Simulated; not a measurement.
# Work function of Li/Pb(111)

A slab of Li/Pb(111) between vacuum on both sides (PBE, 5 × 5 k-points in the plane). The curve is the electrostatic potential energy of an electron, averaged over planes parallel to the surface; zero is the Fermi level.

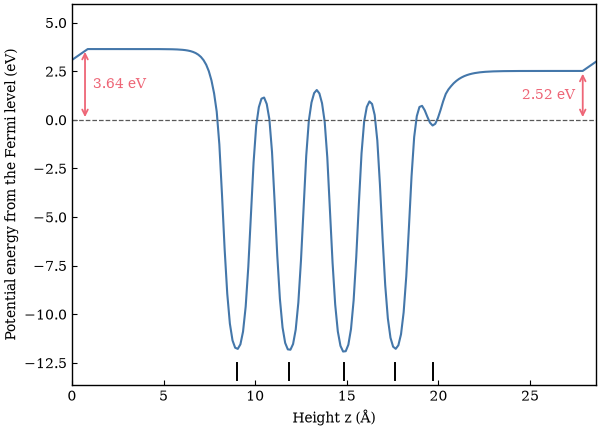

Away from the slab the potential is flat, and its height above the Fermi level is the work function: 2.52 eV on the upper face and 3.64 eV on the lower one. The difference of 1.12 eV is the step that the slab's dipole makes between its two sides. The kink at the cell's edge is the counter-step of the dipole correction. The ticks at the foot mark the five atomic layers, the adsorbate among them, 10.7 Å from the first to the last. There is one Li atom to 21.2 Å² of surface. Li sits on the upper face alone, in hcp hollows; whether it would rather sit elsewhere isn't told here. The lower face is bare. Near the atoms the curve depends on how their cores are smoothed; only its flat parts count here. With so few layers the work function can still change by about a tenth of an eV as the slab grows.

Values given without a source come from calculations.

The run (relaxation of atoms and DOS, PBE, LiPb8, 18 atoms, k-mesh 5×5×1, cutoff 420 eV) took 4.2 min on 4 threads of Arm Neoverse V1, shared host.
